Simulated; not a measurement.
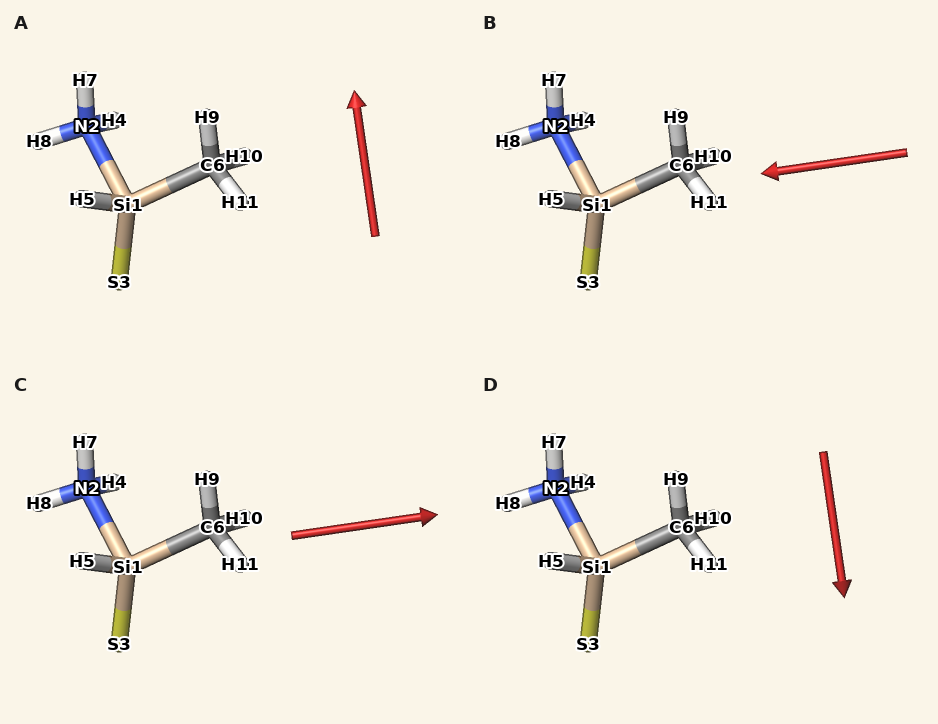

The same molecule four times, each with an arrow. Computed geometry: PBE0-D4/def2-TZVP optimisation. Properties computed with RKS PBE0-D4/def2-TZVP.

Which arrow points along the dipole moment, from the negative to the positive end?

A. The dipole moment is 7.57 D; it points from the side of S3 to the side of H7 (the outermost atoms at the two ends).

The PBE0-D4/def2-TZVP run behind this (11 atoms in its input) took 51 s on 4 threads of Intel Xeon 6975P-C. The host was shared, and the program was a development build.
